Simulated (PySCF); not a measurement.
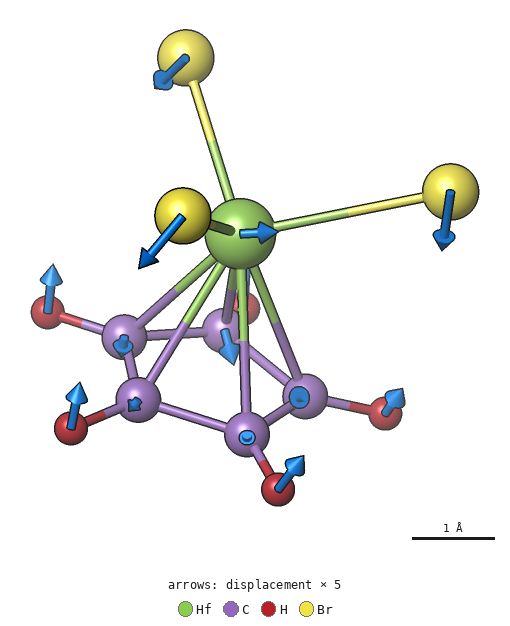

This is a relaxation of C5H5Br3Hf. The starting structure is drawn; blue arrows show the displacements, 5 times their true length. The two geometries are superimposed by the best rigid fit.

Style: ball-and-stick. Shown from a free direction.

The start comes from GFN2-xTB. Its atoms were then displaced at random by about 0.03 Å.

Computed with PBE0-D3(BJ)/def2-SVP geometry optimisation, gas phase (PySCF). 

> What happened in the run?

After 11 geometry steps the energy has fallen by 28.0 kcal/mol. The atom that moves furthest after the best rigid fit is a Br atom (0.18 Å). By element the largest moves are Br 0.18 Å, H 0.18 Å, C 0.10 Å, Hf 0.10 Å. Some distances before and after: Br–Hf 2.660 → 2.499 Å, C–C 1.568 → 1.415 Å, C–Hf 2.360 → 2.495 Å, C–Hf 2.396 → 2.495 Å. Among the angles between lasting bonds that change: Hf–C–H 132.3° → 117.8°, Hf–C–H 128.9° → 117.4°, Hf–C–H 128.9° → 118.1°. Cost: 7.3 min on 1 thread of Intel(R) Xeon(R) 6975P-C, with other jobs on the host.
